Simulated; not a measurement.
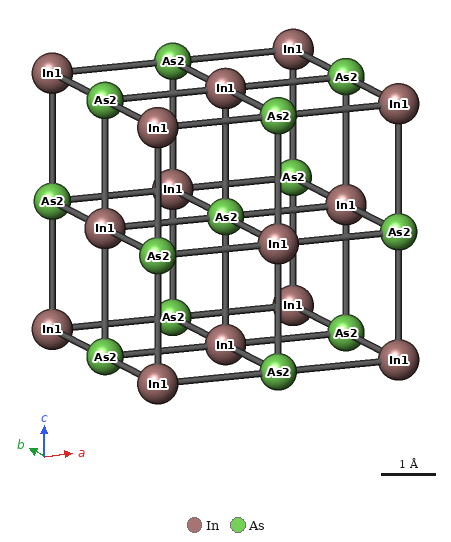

The input geometry (ball-and-stick view of the cell 4 times as large as that of the calculation, set on its symmetry axes, seen slightly off an axis; atoms are numbered from 1 in the order of the input). Near neighbours in the crystal (not all of them lie inside the picture): In has 6 As at 2.45 Å; As has 6 In at 2.45 Å.

**Single-point calculation, with input and output: InAs**

The run: single-point calculation of InAs (Fm-3m, 2 atoms in the cell). Method and program: DFT, PBE, PAW with the program's default frozen-core files, scalar-relativistic, no spin polarisation.

Its volume is 0.62 times that of the source entry. It belongs to a series of runs on one base structure; here: volume scaled by 0.62, to set the pressure. Figures and captions count atoms from 1; the log counts them from 0 in places.

## Log
```
Engine: dft, x86_64-unknown-linux-gnu
Pseudopotentials: kind: paw
Pseudopotential: In, paw, valence charge 13, recommended cutoff 420 eV (normal), In.paw
Pseudopotential: As, paw, valence charge 15, recommended cutoff 420 eV (normal), As.paw
Functional definition: PBE
  parameter kappa = 0.804
  parameter beta = 0.06672455060314922
  exchange = pbe_x(kappa = kappa, mu = beta*pi^2/3)
  correlation = pbe_c(beta = beta)
Crystal: 2 atoms, lattice volume = 29.498 Å³
Basis set: ecut = 420 eV, 561 PW (Γ), exchange–correlation on 48×48×48 points (8 copies of the dense FFT grid, shifted against one another)
Bands: 18, of which v1, the nominal top of the filled ones, is band 14 counted from 1 (13 counted from 0)
Symmetry: 48 space group operations
Space group: Fm-3m (ITA 225), of the structure as read, at distance tolerance 3.1e-5 Å
k-points: 104 of 2744
Non-local potential: In, projectors of the file, l = 0: 2, l = 1: 2, l = 2: 2, l = 3: 2
Non-local potential: As, projectors of the file, l = 0: 2, l = 1: 2, l = 2: 3, l = 3: 1
PAW form: soft (Blöchl's): semilocal exchange-correlation on the pseudo side does not see the compensation charge
PAW one-centre angular grid: In, 590 points (default); XC on 64 Gauss nodes
PAW one-centre angular grid: As, 590 points (default); XC on 64 Gauss nodes
Initial density: superposition of atomic densities (neutral atoms: chi_scale 0, normalization atom), corrected by the library's trained network
Initial wavefunctions: pseudopotential atomic-orbital guess
Functional: x = pbe(κ = 0.804, μ = 0.2195149727645171), c = pbe(β = 0.06672455060314922)
SCF iter   1: F=—  HF=-10450.817616 eV  |F-HF|=—  |Δ(HF+E_count)|=         —  Δρ=3.55e-3  dr2=3.35e-3  ethr=1.77e-3  ⟨swp⟩=5.5  Hψ=9523  notcnv=0
preconditioner: auto → Kerker (q_TF=auto, 2.705 Å⁻¹)  [metal: Δε(μ)=0.037 eV  Ē_g=26.131 eV  σ=0.100 eV  W_gap=0.09  n_scr=14 (ndim 8)  ℏωp=36.2 eV  f_vac=0.000  D(μ)=0.65/eV (n_scr^D=0)]
SCF iter   2: F=—  HF=-10450.816701 eV  |F-HF|=—  |Δ(HF+E_count)|=   9.15e-4  Δρ=2.28e-3  dr2=1.59e-3  ethr=1.20e-5  ⟨swp⟩=1.2  Hψ=2781  notcnv=0
SCF iter   3: F=—  HF=-10450.816359 eV  |F-HF|=—  |Δ(HF+E_count)|=   3.42e-4  Δρ=3.59e-4  dr2=2.26e-5  ethr=5.69e-6  ⟨swp⟩=2.0  Hψ=3336  notcnv=0
SCF iter   4: F=—  HF=-10450.816134 eV  |F-HF|=—  |Δ(HF+E_count)|=   2.25e-4  Δρ=2.41e-4  dr2=1.11e-5  ethr=8.07e-8  ⟨swp⟩=2.1  Hψ=3361  notcnv=0
SCF iter   5: F=—  HF=-10450.816135 eV  |F-HF|=—  |Δ(HF+E_count)|=   8.37e-7  Δρ=1.28e-4  dr2=5.42e-6  ethr=3.98e-8  ⟨swp⟩=2.0  Hψ=3332  notcnv=0
SCF iter   6: F=—  HF=-10450.816129 eV  |F-HF|=—  |Δ(HF+E_count)|=   5.81e-6  Δρ=4.70e-5  dr2=6.84e-7  ethr=1.94e-8  ⟨swp⟩=2.0  Hψ=3331  notcnv=0
SCF iter   7: F=-10450.816128 eV  HF=-10450.816128 eV  |F-HF|=4.36e-8  |Δ(HF+E_count)|=   6.17e-7  Δρ=1.05e-5  dr2=2.80e-8  ethr=3.57e-10  ⟨swp⟩=3.2  Hψ=8102  notcnv=0
SCF 1 converged in 7 iterations: F = -10450.816128 eV  dr2 = 2.80e-8
  greatest PAW one-centre occupation: 0.999 electrons in one spin orbital (limit 2), on the As atom at site 1 (counted from 0), in its partial waves of l = 2
SCF converged after 7 iterations
Free energy (F): -10450.816128 eV
Harris-Foulkes:  -10450.816128 eV  (|F-HF|=4.36e-8)
Internal energy: -10450.795024 eV  (E = F + TS)
E sigma→0 (E₀):  -10450.805576 eV
Entropy (-TS):   -0.021104 eV (-10.552 meV/atom)
Fermi energy:    19.067973 eV
--- Per-component energies (eV) ---
  E_band       = -34.172260
  E_kinetic    = 366.095791
  E_local      = -2054.274354  (includes V_loc(G=0)·N_el)
  E_nonlocal   = -302.175551
  E_hartree    = 1108.233883
  E_xc         = -303.544514
  E_vxc        = -190.665896  (∫ρ·V_xc dr)
  E_paw        = -5989.565647  (= ΣΔE_a)
  E_vpaw       = -69.630226  (= ΣTr[D̂ρ^β])
  E_aug_tail   = 0.000033  (compensation charges beyond the density's cutoff)
  E_ewald      = -3275.564664
  E_smearing   = -0.021104  (= −TS)
  E_closure    = 0.000000  (closes the sum)
  Σ components = -10450.816128   (vs F -10450.816128, Δ=0.00e0)
--- Forces (eV/Å), atoms counted from 1 ---
  atom   1  In    -0.00000000     0.00000000     0.00000000
  atom   2  As     0.00000000    -0.00000000    -0.00000000
  max |Σ_I F_I| component: 5.92e-31 eV/Å
--- Stress (GPa, compression-positive) ---
       91.465973       0.000000       0.000000
        0.000000      91.465973       0.000000
        0.000000      -0.000000      91.465973
  P = ⅓ Tr σ = 91.4660 GPa (914.660 kbar)
--- Band table (eV; the first three rows and the last of 104) ---
  k-point 0: bands = ["-16.8129", "-16.8129", "-16.7793", "-16.7793", "-16.7793", "2.4369", "3.4030", "3.4030", "3.4232", "3.4232", "3.4232", "18.3522", "18.3522", "18.3522", "22.8739", "26.6804", "26.6804", "26.6804"]
  k-point 1: bands = ["-16.8125", "-16.8125", "-16.7791", "-16.7789", "-16.7789", "2.5309", "3.3897", "3.3897", "3.4197", "3.4335", "3.4335", "17.6383", "18.3823", "18.3823", "23.3773", "25.6618", "26.6978", "26.6978"]
  k-point 2: bands = ["-16.8114", "-16.8114", "-16.7786", "-16.7778", "-16.7778", "2.8034", "3.3484", "3.3484", "3.4179", "3.4671", "3.4671", "16.1303", "18.4741", "18.4741", "23.6218", "25.6948", "26.2909", "26.2909"]
  k-point 103: bands = ["-16.8123", "-16.8046", "-16.7768", "-16.7727", "-16.7659", "2.3918", "3.3218", "3.3927", "3.5124", "3.7745", "8.9302", "11.9521", "12.4486", "12.8089", "22.5199", "25.2740", "25.6169", "27.2678"]
```

This output came from the following input.

## Input
```yaml
crystal:
  lattice:
    - [0.0, 2.4523880271, 2.4523880271]
    - [2.4523880271, 0.0, 2.4523880271]
    - [2.4523880271, 2.4523880271, 0.0]
  atoms:
    - { symbol: In, position: [0.0, 0.0, 0.0] }
    - { symbol: As, position: [0.5, 0.5, 0.5] }
kpoints:
  mp_grid: { grid: [14, 14, 14] }
scf:
  occupations: { method: fermi_dirac, width: 0.1 }
hamiltonian:
  xc: pbe
  pseudopotentials: { kind: paw }
output:
  forces: true
  stress: true
  eigenvalues: true
```

Command:
```bash
dft run input.yaml --threads 1 --pin off --max-ram 3584MiB --backend cpu --events-out ev --progress --plain --runs-dir out
```

## Key numbers

```tsv
quantity	value
outcome	converged
space group (tolerance 0.01 Å)	Fm-3m (225)
electrons treated	28
free energy	−10450.8161 eV
Fermi energy	19.068 eV
pressure	91.47 GPa
largest force (length of the vector)	under 0.001 eV/Å
hardware	1 thread of Intel Xeon (Sapphire Rapids), 64 GiB of memory available, shared host
wall time	2.9 s
peak memory	0.39 GiB
```

## Notes

The cell is under a pressure of 91 GPa at this level, so it is not at its equilibrium volume.
